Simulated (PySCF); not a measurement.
# methacrylic acid (C₄H₆O₂): NMR shifts, electronic excitations and K edges in gas and solvents, part 2 of 2

PySCF 2.14.0. Atoms count from 0. The steps go on from the part before.

### Step 8. K-edge absorption: BHandHLYP/aug-pcX-1+pcseg-1

Job settings and geometry (Å):

```
{"job": {"kind": "xas", "xc": "BHandHLYP", "basis": {"default": "aug-pcX-1", "H": "pcseg-1"}}, "charge": 0, "multiplicity": 1}
C     -0.869056     1.018340    -0.718728
C     -0.289511    -0.077585    -0.212002
C     -0.714722    -1.479131    -0.513205
C      0.871682     0.038569     0.714284
O      1.438314    -0.912232     1.194079
O      1.245716     1.299437     0.974570
H     -0.509118     2.016337    -0.462954
H     -1.720361     0.939094    -1.400247
H     -0.933957    -2.028180     0.415097
H     -1.602748    -1.494113    -1.158788
H      0.097445    -2.031812    -1.010814
H      2.004438     1.233952     1.573331
```

With the program's defaults for keys left out, this is: core-valence-separated TDA BHandHLYP/aug-pcX-1 H:pcseg-1, K edges, non-relativistic, gas phase.

Output:

```text
coarse grid: 10240 points
cycle   1  E = -306.0877981150  dE =  9.963e-01  |g| = 8.790e-01  |ddm| = 4.512e+00
cycle   2  E = -305.9907422313  dE =  9.706e-02  |g| = 1.195e+00  |ddm| = 1.592e+00
cycle   3  E = -306.2303541097  dE = -2.396e-01  |g| = 1.502e-01  |ddm| = 9.231e-01
cycle   4  E = -306.2338042920  dE = -3.450e-03  |g| = 6.860e-02  |ddm| = 1.725e-01
cycle   5  E = -306.2345867453  dE = -7.825e-04  |g| = 1.118e-02  |ddm| = 6.188e-02
cycle   6  E = -306.2346147276  dE = -2.798e-05  |g| = 4.017e-03  |ddm| = 1.783e-02
cycle   7  E = -306.2346188036  dE = -4.076e-06  |g| = 1.373e-03  |ddm| = 5.818e-03
final grid: 99480 points
cycle   8  E = -306.2803641101  dE = -8.193e-05  |g| = 3.453e-03  |ddm| = 5.114e-02
cycle   9  E = -306.2803636632  dE =  4.469e-07  |g| = 3.514e-03  |ddm| = 8.495e-03
cycle  10  E = -306.2803662314  dE = -2.568e-06  |g| = 6.958e-04  |ddm| = 3.912e-03
cycle  11  E = -306.2803663082  dE = -7.684e-08  |g| = 3.225e-04  |ddm| = 7.357e-04
cycle  12  E = -306.2803663279  dE = -1.966e-08  |g| = 6.423e-05  |ddm| = 3.289e-04
cycle  13  E = -306.2803663289  dE = -1.065e-09  |g| = 3.382e-05  |ddm| = 8.238e-05
cycle  14  E = -306.2803663293  dE = -3.306e-10  |g| = 5.932e-06  |ddm| = 6.177e-05
converged SCF energy = -306.2803663293

C K edge
   eV          f      from atoms
  281.982   0.06029   C0
  282.695   0.04779   C1
  284.568   0.00002   C2
  284.930   0.07894   C3
  285.682   0.00852   C2
  286.217   0.01109   C0
  286.347   0.02977   C2
  286.518   0.03165   C2
  286.773   0.02512   C0
  286.923   0.02181   C1
  286.990   0.00056   C2
  287.123   0.00456   C1
  287.480   0.00443   C2
  287.537   0.00397   C1
  287.573   0.00132   C0
  287.607   0.00449   C2
  287.628   0.00721   C0
  287.861   0.00337   C1 C0
  287.881   0.00563   C0 C1
  287.924   0.00208   C2

O K edge
   eV          f      from atoms
  529.082   0.04189   O4
  532.637   0.01332   O5
  533.210   0.00325   O4
  533.312   0.02404   O5
  534.203   0.00214   O4
  534.430   0.00405   O4
  534.715   0.00066   O4
  535.100   0.00024   O4
  535.164   0.00194   O4
  535.389   0.00189   O4
  535.543   0.00025   O4
  535.555   0.00863   O5
```

Run time: 46 s. Hardware: 1 thread, shared host.

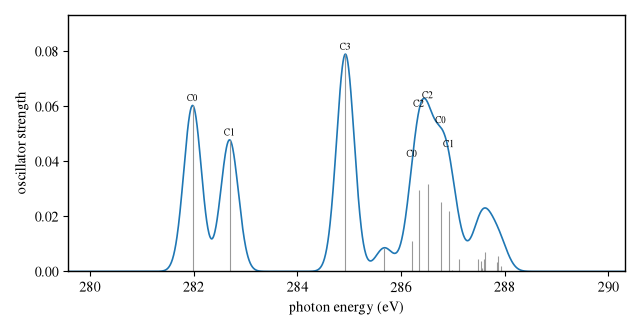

The C K edge. Lines are broadened to a width of 0.40 eV (Gaussian).

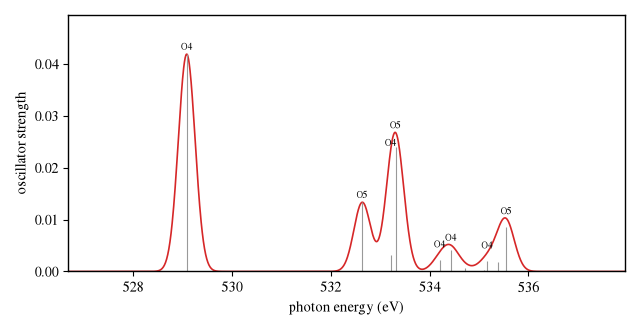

The O K edge. Lines are broadened to a width of 0.40 eV (Gaussian).

### Step 9. Comparing the runs: NMR shifts

Shifts (ppm) of some atoms, chosen among heavy atoms and hydrogens apart, with basis size and wall time:

```
                        run     C3     C1     C0    H7   H11     O4     O5  functions  time
   PBE0/pcSseg-1 in benzene  171.0  143.7  137.4  6.21  5.92  420.7  202.7        132  32 s
PBE0/pcSseg-1 in chloroform  171.9  143.9  138.5  6.31  6.17  415.4  205.1        132  29 s
```

The continuum's effect on the ground state:

```
   solvent     ε  polarisation energy (Eh)  μ (D)
   benzene  2.27                   -0.0048   1.93
chloroform  4.71                   -0.0078   2.08
```

### Step 10. Comparing the runs: electronic excitations

Excitations and ground-state properties, with basis size and wall time:

```
                              run  lowest singlet (eV)  brightest (eV)      f  gap (eV)  α (Å³)  μ (D)  functions  time
              CAM-B3LYP/def2-SVPD                 5.17            6.21  0.309      9.00    8.48   1.82        174  61 s
   CAM-B3LYP/def2-SVPD in benzene                 5.24            6.00  0.392      8.96    9.64   2.10        174  53 s
CAM-B3LYP/def2-SVPD in chloroform                 5.28            5.99  0.379      8.94   10.42   2.28        174  53 s
```

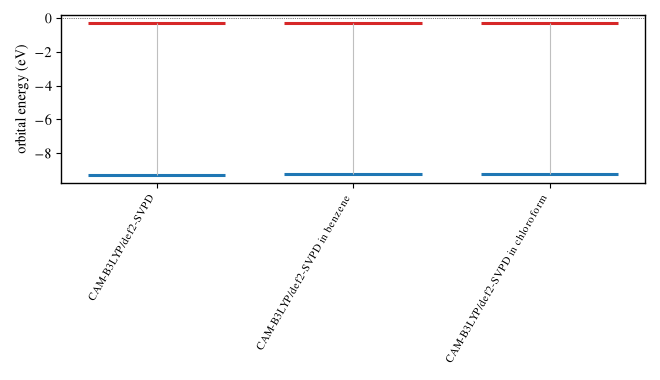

HOMO (blue) and LUMO (red) run by run.

The continuum's effect on the ground state:

```
   solvent     ε  polarisation energy (Eh)  μ (D)
   benzene  2.27                   -0.0049   2.10
chloroform  4.71                   -0.0080   2.28
```

### Step 11. What came out

What follows sums up all 2 parts.

| quantity | value |
| --- | --- |
| rotational constants (main isotopes) | 5.39, 3.53, 2.16 GHz |
| 13C shifts against TMS (PBE0/pcSseg-1, benzene) | 171.0, 143.7, 137.4, 21.4 ppm |
| 1H shifts against TMS (PBE0/pcSseg-1, benzene, means over atoms taken as alike) | 6.66, 6.21, 5.92, 1.98 ppm |
| 17O shifts against H2O (PBE0/pcSseg-1, benzene) | 420.7, 202.7 ppm |
| lowest singlet (CAM-B3LYP/def2-SVPD) | 5.17 eV (240 nm), f = 0.000 |
| brightest single state of those computed | state 2, 6.21 eV, f = 0.309 |
| C K edge | first line 281.98 eV, strongest 284.93 eV (f = 0.079) |
| O K edge | first line 529.08 eV, strongest 529.08 eV (f = 0.042) |
| range of the shift of O4 | 415.4 to 420.7 ppm |
| range of the lowest singlet | 5.17 to 5.28 eV |

What this shows: The optimisation took 6 steps and gained 0.033 eV; among the close pairs (by a distance rule), C0–H7 changed most, from 1.077 to 1.093 Å. No frequency check was run at this level, so the end point may be a saddle. The most deshielded carbon is C3 (carboxylic acid carbon), at 171.0 ppm: it is a carbonyl in resonance with an O or N lone pair, the region of acids, esters and amides. At PBE0/pcSseg-1: The widest tensor belongs to O4: span 592 ppm, with a paramagnetic part of -485 ppm. The dipole moment, 1.82 D, compares with 1.65 D measured (one conformer here). At the C edge the strongest single line lifts a 1s electron of C3 into several orbitals, led by LUMO (weight 0.65), 2.9 eV above the first line. At the O edge the strongest single line lifts a 1s electron of O4 into LUMO (weight 0.71), and it is the first line. Absolute edge energies from this method are off by several eV; spacings are better. Across the 2 runs the shift of O4 moves most, between 415.4 (PBE0/pcSseg-1 in chloroform) and 420.7 ppm (PBE0/pcSseg-1 in benzene). The continuum holds electrostatics alone: no hydrogen bonds to the solvent, and the gas-phase geometry is kept. The lowest singlet runs from 5.17 eV (CAM-B3LYP/def2-SVPD) to 5.28 eV (CAM-B3LYP/def2-SVPD in chloroform), while the orbital gap spans 8.94 to 9.00 eV. The lowest state need not be the same one in every run.
